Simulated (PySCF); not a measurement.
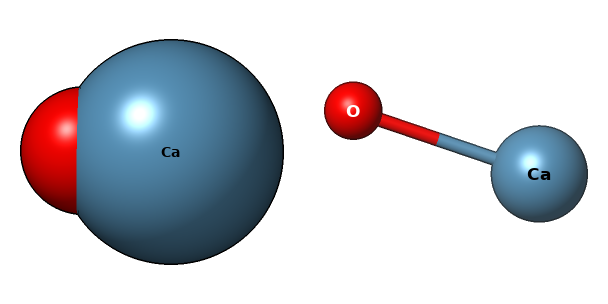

The same structure drawn twice, from different directions.

The geometry was computed by an optimisation with PBE0-D3(BJ)/def2-SVP. No frequency run is at hand to confirm it as a minimum.

Describe the molecule.

It has 2 atoms: 1 calcium and 1 oxygen (CaO). SMILES: `[O]=[Ca]`. This geometry has C∞v symmetry.

Time and hardware: the PBE0-D3(BJ)/def2-SVP geometry optimisation behind this (2 atoms in its input) took 2.7 s (wall time) on one thread (processor not recorded).
